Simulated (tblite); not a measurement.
## Si$_{4}$N$_{3}$H$_{11}$: frequency calculation

- system: Si$_{4}$N$_{3}$H$_{11}$
- method: GFN2-xTB harmonic vibrations, gas phase (tblite 0.8.0)

It belongs to a series of runs on one base structure; here: H on Si replaced by N(SiH3)2.

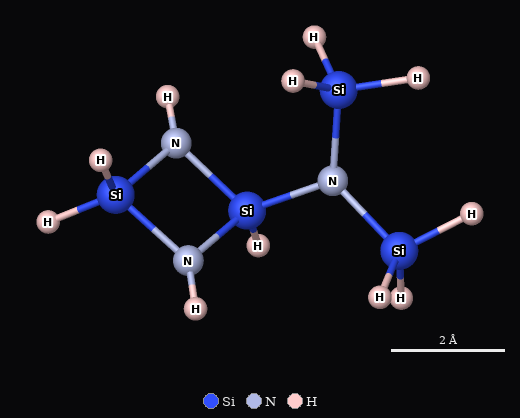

The input geometry (ball-and-stick view, seen at a tilt).

### The input
```
{"job": {"kind": "ir", "xc": "GFN2-xTB", "basis": "xTB"}, "charge": 0, "multiplicity": 1}
Si    -1.359714     1.661986     0.308694
N     -1.100086    -0.059997     0.323053
Si    -2.242382    -1.223825    -0.267958
Si     0.509294    -0.646932     0.581894
N      1.456705    -1.000872    -0.828420
Si     2.676764     0.202810    -0.541625
N      1.690547     0.604952     0.823922
H     -0.853079     2.203867     1.571928
H     -0.711882     2.311922    -0.834123
H     -2.810132     1.847189     0.229850
H     -2.002803    -1.547879    -1.679754
H     -2.091510    -2.433020     0.543060
H     -3.575051    -0.647687    -0.105854
H      0.501930    -1.706180     1.588722
H      1.310158    -1.628094    -1.595794
H      2.754757     1.257653    -1.548421
H      3.969798    -0.381859    -0.195773
H      1.867925     1.192284     1.614945
```

The first line tells a small driver script what to run in tblite; the rest is the geometry in Å.

Hardware: 1 CPU thread, shared host.

Launched with:
```bash
OMP_NUM_THREADS=1 python <driver script> task.json out
```

### Log
```
mode    cm-1     km/mol
  1      17.3      0.01
  2      56.6      3.38
  3      60.1      3.16
  4      83.7      0.84
  5     113.7      1.56
  6     140.3     44.36
  7     157.9      3.42
  8     200.2      0.64
  9     212.4      1.64
 10     271.0     83.14
 11     360.1     82.68
 12     425.0      6.24
 13     441.2      0.77
 14     509.8      1.39
 15     519.9      6.90
 16     551.2     40.72
 17     554.4     32.20
 18     571.6      9.89
 19     582.6    153.05
 20     600.4     49.58
 21     612.5    109.47
 22     703.5    204.14
 23     761.5     10.16
 24     763.2     15.18
 25     770.8      2.08
 26     776.3     89.60
 27     783.6    464.46
 28     786.2    437.61
 29     797.4    539.01
 30     822.2    240.77
 31     845.6     94.71
 32     872.1    469.46
 33     914.2    137.23
 34     999.4    415.81
 35    1006.4    492.66
 36    1054.2     11.72
 37    1102.4    542.79
 38    2198.5    212.97
 39    2217.7    364.64
 40    2226.1    336.81
 41    2237.2     74.15
 42    2238.7    393.43
 43    2242.2     64.44
 44    2258.2    944.26
 45    2271.1    428.75
 46    2273.7    276.92
 47    3535.2      6.30
 48    3549.5      1.51
```

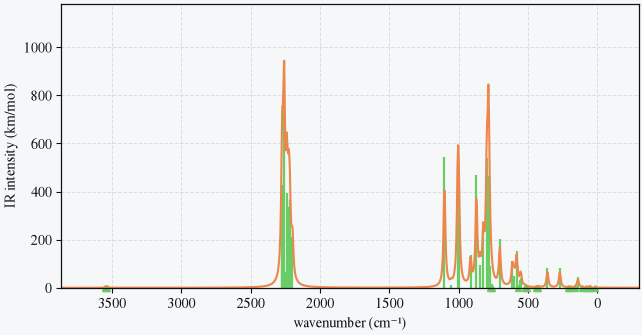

Harmonic infrared spectrum, unscaled: sticks (degenerate modes added up, dark ones marked on the axis) with a Lorentzian envelope of 16 cm⁻¹ full width, scaled to the tallest stick. 48 modes from 17 to 3550 cm⁻¹, none imaginary. The strongest line is at 2258 cm⁻¹ (944 km/mol).

### Results in brief

- outcome: converged
- total energy: −583.3232 eV
- zero-point energy: 68.6900 kcal/mol
- wall time: 0.96 s
- peak memory: 0.18 GiB

Hardware used: one thread of Arm Neoverse V1. The machine was shared with other jobs.
